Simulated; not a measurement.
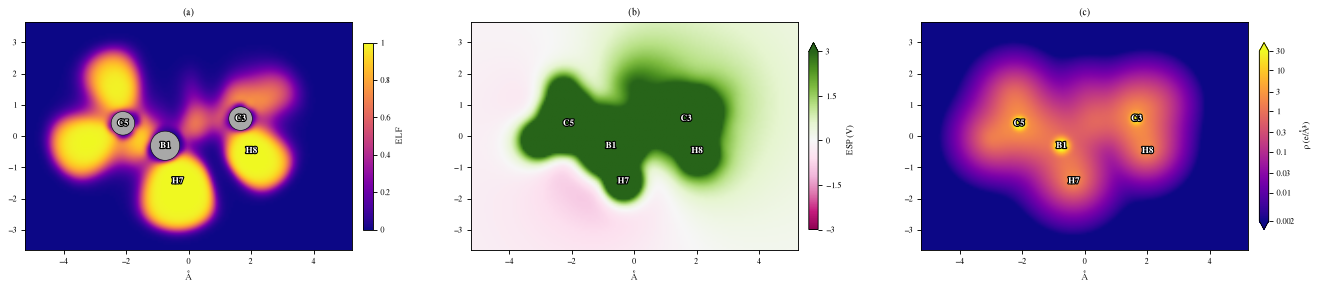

*C₂H₇BO₂. (a) ELF; (b) molecular electrostatic potential; (c) electron density on the plane of atoms C5, B1 and H7. Grey discs cover the atomic cores in the ELF map.*

The product side of a reaction path; geometry: PBE0-D4/def2-TZVP.

These are results of RKS PBE0-D4/def2-TZVPP, not measurements.

Input file:

```
crystal:
  periodic: [false, false, false]
  atoms:
    - {symbol: B, position_ang: [-0.197671, 0.792108, -0.437345]}
    - {symbol: O, position_ang: [0.477152, -0.709030, -0.363936]}
    - {symbol: C, position_ang: [-0.491182, -1.743189, -0.106511]}
    - {symbol: O, position_ang: [-0.553374, 1.207830, 0.858366]}
    - {symbol: C, position_ang: [0.642630, 1.831388, 0.304384]}
    - {symbol: H, position_ang: [1.106756, -0.669323, 0.367690]}
    - {symbol: H, position_ang: [-0.894192, 0.757890, -1.411274]}
    - {symbol: H, position_ang: [-1.163344, -1.744167, -0.960649]}
    - {symbol: H, position_ang: [0.024674, -2.699696, -0.031841]}
    - {symbol: H, position_ang: [-1.043989, -1.515286, 0.805338]}
    - {symbol: H, position_ang: [1.555355, 1.593048, 0.856864]}
    - {symbol: H, position_ang: [0.537084, 2.898427, 0.118914]}
basis:
  gaussian: {orbitals: def2-TZVPP}
hamiltonian: {xc: pbe0, dispersion: d4}
output: {orbitals: {seedname: orbitals}}
```

Launched as:

```sh
dft run in.yaml --threads 4 --pin off --events-out ev --progress --plain --max-ram 9574MiB
```

> Interpret the plot.

Atoms in the plane: B, C and H. C–B (1.53 Å): ρ is about 1.4 e/Å³ halfway; the ELF peaks at about 0.85 between the atoms: a covalent bond. C–H (1.09 Å): the density is about 2.1 e/Å³ at the midpoint; the ELF climbs to about 1 towards the hydrogen, as it does in any bond to H (an ordinary covalent bond to hydrogen). B–H (1.20 Å): ρ at the midpoint is about 1.2 e/Å³; the ELF climbs to about 1 towards the hydrogen; an ordinary covalent bond to hydrogen. Outside the dense part of the molecule the potential is most negative (−0.9 V) near H7.

Time and hardware: a run of the PBE0-D4/def2-TZVPP calculation behind this (12 atoms in its input) took 1.2 s on 4 threads of Intel Xeon 6975P-C. The host was shared, and the program was a development build.
